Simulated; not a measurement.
# CH$_{2}$AlFSn (SMILES [F][AlH][CH]=[Sn]): what the fields show

Input

```
crystal:
  periodic: [false, false, false]
  atoms:
    - {symbol: C, position_ang: [-0.886243, -0.125950, -0.144327]}
    - {symbol: Al, position_ang: [0.977769, 0.035443, 0.169831]}
    - {symbol: F, position_ang: [2.107701, 0.038171, -1.062485]}
    - {symbol: Sn, position_ang: [-2.103833, -0.112967, 1.433954]}
    - {symbol: H, position_ang: [-1.259304, -0.222875, -1.176993]}
    - {symbol: H, position_ang: [1.557248, 0.177379, 1.641608]}
basis:
  gaussian:
    orbitals: def2-TZVPD
total_charge: 0
hamiltonian:
  xc: pbe0
output: {forces: true, orbitals: {seedname: orbitals}}
```

Run with:

```sh
dft run input.yaml --threads 2 --pin off --max-ram 4350MiB --events-out events.jsonl --progress --plain --runs-dir runs
```

Geometry: PBE0-D3(BJ)/def2-SVP; core potentials replace the inner electrons of Sn.

Theory: isolated molecule in a Gaussian basis; Kohn-Sham density functional theory, functional PBE0.

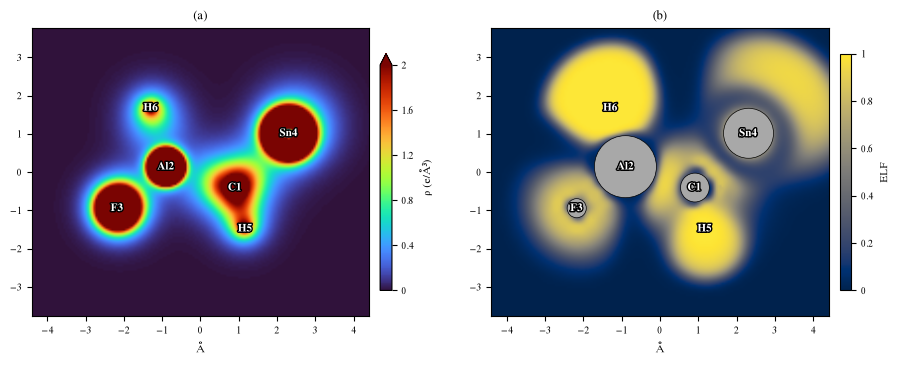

Figure 1. (a) electron density; (b) electron localisation function on the molecular plane. Grey discs cover the atomic cores in the ELF map.

**What do the fields say about this system?**

- Atoms in the plane: C, Al, F, Sn and H.
- Al–F (1.67 Å): ρ is about 0.86 e/Å³ halfway; the ELF peaks at about 0.85 in the valence shell of F, 0.6 Å from its nucleus, and is about 0.40 at the midpoint.
- C–Al (1.90 Å): ρ at the midpoint is about 0.73 e/Å³; the ELF peaks at about 0.95 between the atoms, as expected for a polar covalent bond.
- C–Sn (1.99 Å): ρ at the midpoint is about 0.9 e/Å³; the ELF peaks at about 0.85 in the valence shell of C, 0.6 Å from its nucleus, and drops to about 0.20 between the two atoms.
- C–H (1.10 Å): the density is about 1.9 e/Å³ at the midpoint; the ELF climbs to about 1 towards the hydrogen, as it does in any bond to H (an ordinary covalent bond to hydrogen).
- Al–H (1.59 Å): the density is about 0.55 e/Å³ at the midpoint; the ELF climbs to about 1 towards the hydrogen.
- The ELF also peaks beside F3, away from the bonds: lone-pair regions.

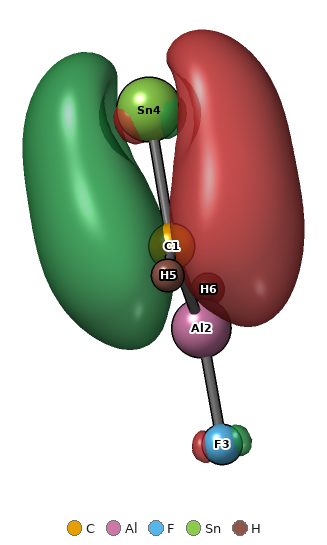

Figure 2. The HOMO at ±0.1 Å⁻³ᐟ² (green and red are the two phases), seen at an oblique angle.

**What is the character of this orbital?**

Its weight (Hirshfeld) is mainly on C1 (about 45 %), Sn4 (about 35 %) and Al2 (about 15 %); it changes sign across the molecular plane (π type); π-bonding across C1–Sn4. Its energy is −6.54 eV.

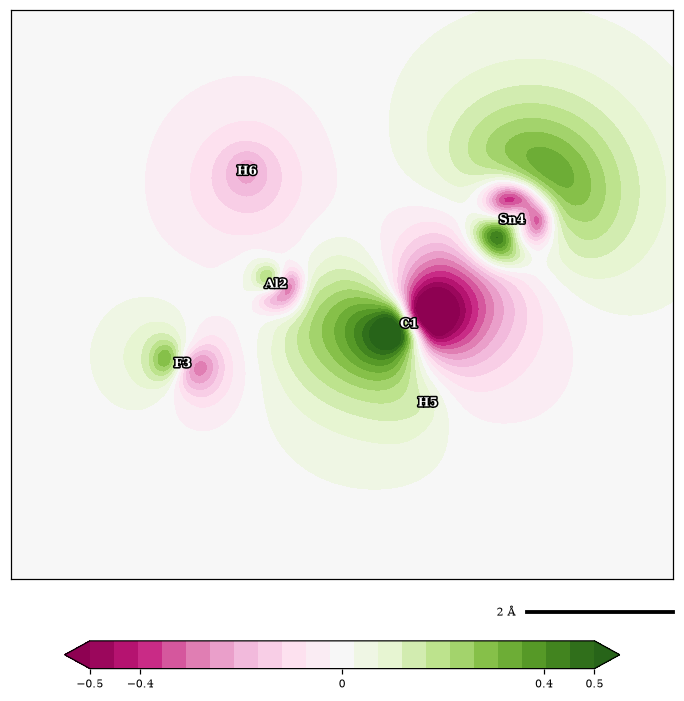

Figure 3. The HOMO−1 on the molecular plane (values in Å⁻³ᐟ²; the overall sign is arbitrary).

**Where does this orbital lie, and at what energy?**

By Hirshfeld shares it lies mainly on Sn4 (about 50 %), C1 (about 35 %) and Al2 (about 10 %); it is symmetric in the molecular plane (an in-plane orbital: σ, lone-pair or in-plane π type). Its energy is −7.14 eV.

Time and hardware: the run behind this (6 atoms in its input) took 3.3 s of wall time on 2 threads of Intel Xeon 6975P-C (Granite Rapids). The host was shared, so the time is rough. The program was a development build.
